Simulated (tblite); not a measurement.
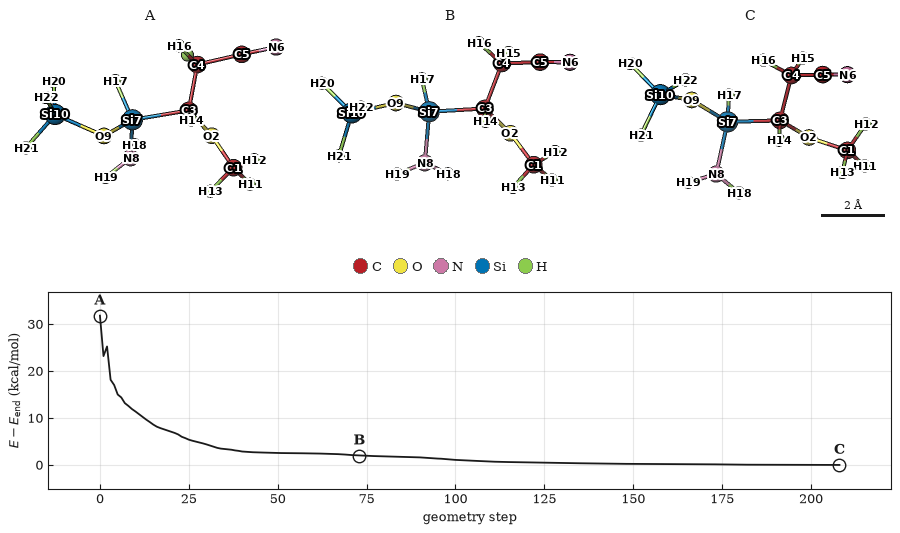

Frames of a relaxation of C4H12N2O2Si2, marked on the history of the run. Style: ball-and-stick. Shown at a tilt.

Computed with tblite, GFN2-xTB geometry optimisation, gas phase. 

### Describe the path.

N6 moves most after the best rigid fit: 2.10 Å. Largest moves by element: N 2.10 Å, H 1.81 Å, O 1.71 Å, C 1.35 Å, Si 0.78 Å. Some distances before and after: Si7–Si10 2.787 → 3.177 Å, Si7–O9 1.711 → 1.621 Å, O9–Si10 1.704 → 1.623 Å, Si7–N8 1.783 → 1.716 Å. Among the angles between lasting bonds that change: Si7–O9–Si10 109.4° → 156.7°, N8–Si7–H17 107.4° → 119.4°, O9–Si7–H17 110.5° → 102.8°. Among other motions, groups turn about O9–Si10 by about 150°, Si7–O9 by about 150°, C3–Si7 by about 60°. The energy falls by 31.8 kcal/mol in 208 geometry steps. From step 0 to 73: O and H atoms move most (1.26 Å), energy −29.8 kcal/mol. From step 73 to 208: N and H atoms move most (1.15 Å), energy −2.00 kcal/mol.

Cost: the GFN2-xTB geometry optimisation behind this (22 atoms in its input) took 4.2 s (wall time) on one thread of Arm Neoverse N1, with a peak memory of 0.18 GiB. The host was shared, so the time is rough.
